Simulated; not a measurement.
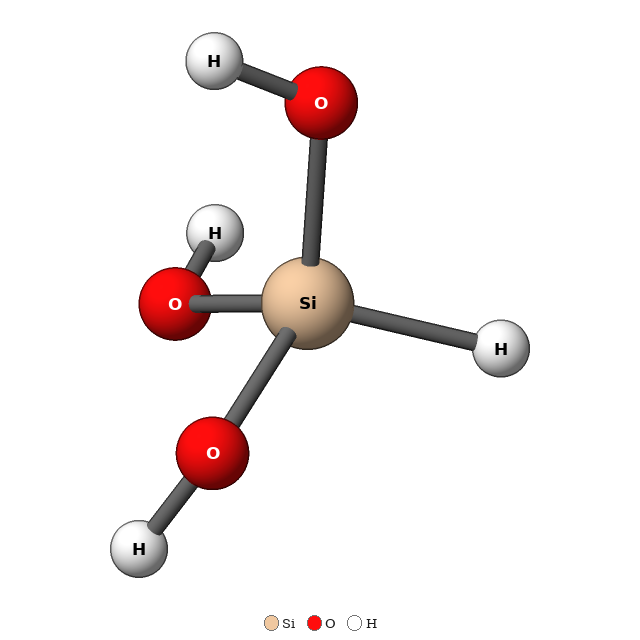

Harmonic vibrations computed with RKS PBE0-D4/def2-TZVP at a stationary point of the same level.

### How many imaginary frequencies does it have?

A minimum: no imaginary frequency, and the lowest mode lies at 179 cm⁻¹.

### How many vibrational modes are there, and where do they lie?

18 modes: 179, 229, 248, 318, 367, 395, 768, 783, 821, 843, 860, 910, 974, 996, 2270, 3917, 3928, 3929 cm⁻¹.

Cost: the PBE0-D4/def2-TZVP vibrational analysis behind this (8 atoms in its input) took 44 s on 4 threads of Arm Neoverse V2. The host was shared, and the program was a development build.
